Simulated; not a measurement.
# How electrons decay in KYSe₂

KYSe₂, tetragonal, space group I4₁/amd (No. 141); a = 6.046 Å and c = 12.396 Å. The states were computed for this cell by r²SCAN. Shown are waves along the normal of the (001) plane, without any component across it: on the right those that travel, on the left how fast the others decay. Energies count from the highest filled level.

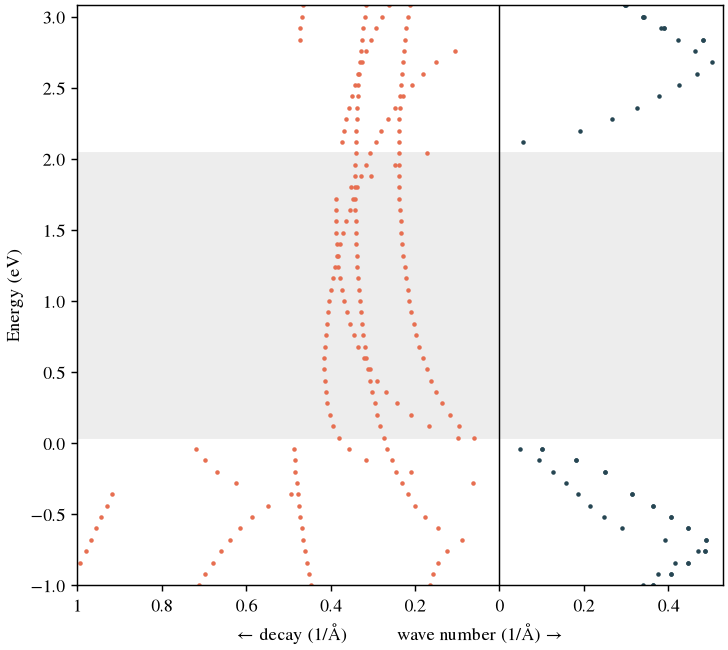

In the shaded range no wave travels along this direction; there every state dies off. The slowest one falls off by a factor e over 4.2 Å where it decays the fastest, 1.9 eV above the lower edge of that range. The chance to tunnel goes with the square of the amplitude: a layer 1.0 nm thick passes of the order of exp(−2 × 0.24 × 10) = 0.008 of the waves at that energy. Whether KYSe₂ takes this structure at room conditions isn't tested here.

Run time: 91 s on 2 threads of Intel Xeon Platinum 8488C (Sapphire Rapids), shared host (SCF and transmission, r2SCAN, KYSe2, 8 atoms, k-mesh 4×4×4, cutoff 500 eV).
